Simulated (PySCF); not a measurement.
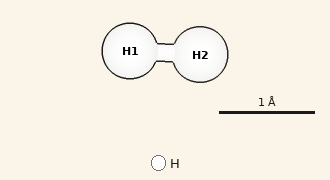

The structure as given in the input (ball-and-stick view, seen at an oblique angle; atoms are numbered from 1 in the order of the input). Bond lengths as drawn: H–H 0.75 Å.

# H$_{2}$: a changed input and its effect

System: H$_{2}$.
Method of the first run: RKS PBE0-D4/def2-TZVPP, density fitting (PySCF 2.14.0).

The geometry comes from this level: PBE0-D4/def2-TZVP. Text and figures count atoms from 1; the logs count them from 0 in places.

## Input file, the first run
```python
import json, numpy as np
from pyscf import gto, scf, dft, mp, cc
EV, BOHR = 27.211386245988, 0.529177210903
mol = gto.M(atom="""
H 0.727233 1.646506 0.564515
H 0.446719 1.863545 -0.091683
""", basis="def2-tzvpp", charge=0, spin=0, max_memory=7225, verbose=0)
def mean_field(mol, dm=None):
    mf = dft.RKS(mol, xc="pbe0").density_fit()
    mf.conv_tol = 1e-9; mf.grids.level = 4
    mf.kernel(dm0=dm)
    if not mf.converged: mf = mf.newton().run(mf.mo_coeff, mf.mo_occ)
    assert mf.converged
    return mf
def d4(mol):
    from pyscf.dispersion.dftd4 import DFTD4Dispersion
    real = gto.M(atom=[(mol.atom_pure_symbol(i), mol.atom_coord(i)) for i in range(2)], unit='B', charge=mol.charge, spin=None, basis='def2-svp', verbose=0)
    r = DFTD4Dispersion(real, xc="pbe0", atm=True).get_dispersion(grad=True); return r["energy"], r["gradient"]
def energy_and_gradient(mol, dm=None):
    mf = mean_field(mol, dm); e, g = d4(mol)
    return mf, (mf.e_tot + e) * EV, (mf.nuc_grad_method().kernel()[:2] + g) * EV / BOHR
out = {}
mf = mean_field(mol); e = d4(mol)[0]
out.update(energy=(mf.e_tot + e) * EV, converged=True, dispersion=e * EV)
out['s2'] = mf.spin_square()[0]; out['nelec'] = mol.nelec
print(f"Total energy {out['energy']:.6f} eV, <S^2> {out['s2']:.4f}")
json.dump(out, open("out.json", "w"), default=float)
```

Command:
```bash
OMP_NUM_THREADS=4 python run.py
```

Hardware: 4 threads of AMD EPYC, 23 GiB of memory available, shared host.

## Output (the first run)
```
Total energy -31.798207 eV, <S^2> 0.0000
```

The input of the second run differs as follows (lines with − go, lines with + come):
```diff
-    mf = dft.RKS(mol, xc="pbe0").density_fit()
+    mf = dft.RKS(mol, xc="pbe").density_fit()
-    r = DFTD4Dispersion(real, xc="pbe0", atm=True).get_dispersion(grad=True); return r["energy"], r["gradient"]
+    r = DFTD4Dispersion(real, xc="pbe", atm=True).get_dispersion(grad=True); return r["energy"], r["gradient"]
```

How does the second run compare with the first run?

The total energies belong to different models, so their difference says nothing on which is more stable or more accurate. The functional changes from PBE0 to PBE.

## Output (the second run)
```
Total energy -31.737577 eV, <S^2> 0.0000
```

## The two runs side by side

```tsv
quantity	the first run	the second run
outcome	converged	converged
total energy (hartree)	−1.168563	−1.166334
basis functions	28	28
wall time (shared host)	0.8 s	0.8 s
```
